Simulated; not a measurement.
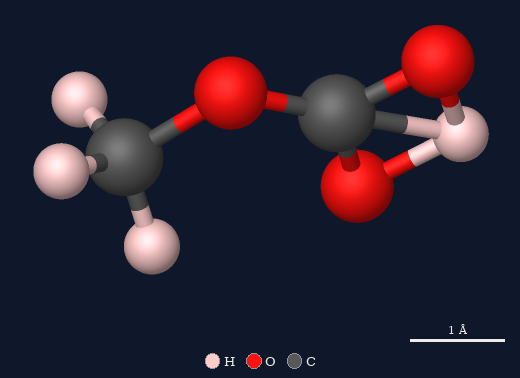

Starting structure of C2H4O3. Style: ball-and-stick. Shown from a free direction.

The reaction that was planned forms H1–O6 and breaks H1–O2 (atoms numbered from 1 in input order).

These are results of an electronic-structure code, RKS PBE0-D4/def2-SVP, not measurements.

The input:
```yaml
crystal:
  periodic: [false, false, false]
  atoms:
    - {symbol: H, position_ang: [-0.892400, -1.368500, -1.671500]}
    - {symbol: O, position_ang: [0.213300, -1.063700, -1.096400]}
    - {symbol: C, position_ang: [-0.713300, -0.367700, -0.575400]}
    - {symbol: O, position_ang: [-0.593100, 0.507000, 0.373200]}
    - {symbol: C, position_ang: [0.712500, 0.695500, 0.919800]}
    - {symbol: O, position_ang: [-1.809800, -0.650700, -1.135600]}
    - {symbol: H, position_ang: [1.475700, 0.494800, 0.166200]}
    - {symbol: H, position_ang: [0.848800, 0.023600, 1.767600]}
    - {symbol: H, position_ang: [0.758200, 1.729800, 1.252100]}
basis:
  gaussian: {orbitals: def2-SVP}
hamiltonian: {xc: pbe0, dispersion: d4}
relax: {f_tol: 0.08, max_steps: 120, escape_saddle: false, constraints: [{distance: [0, 5]}, {distance: [0, 1]}]}
```

### What does the optimiser find from here?

The atom that moves furthest after the best rigid fit is H7 (0.047 Å). By element the largest moves are H 0.047 Å, O 0.039 Å, C 0.016 Å. Near-neighbour distances that change, for instance: H1–C3 1.495 → 1.463 Å, C5–H7 1.091 → 1.098 Å, O4–C5 1.428 → 1.423 Å. The optimiser took 5 steps. The run took roughly 22 core-seconds on a shared host.

The structure at the end:

```xyz
9

H    -0.8992   -1.3699   -1.6466
O     0.2152   -1.0940   -1.0738
C    -0.7147   -0.3760   -0.5890
O    -0.5793    0.5220    0.3396
C     0.7109    0.6989    0.9120
O    -1.8224   -0.6394   -1.1385
H     1.4958    0.5366    0.1617
H     0.8487   -0.0057    1.7451
H     0.7449    1.7274    1.2896
```
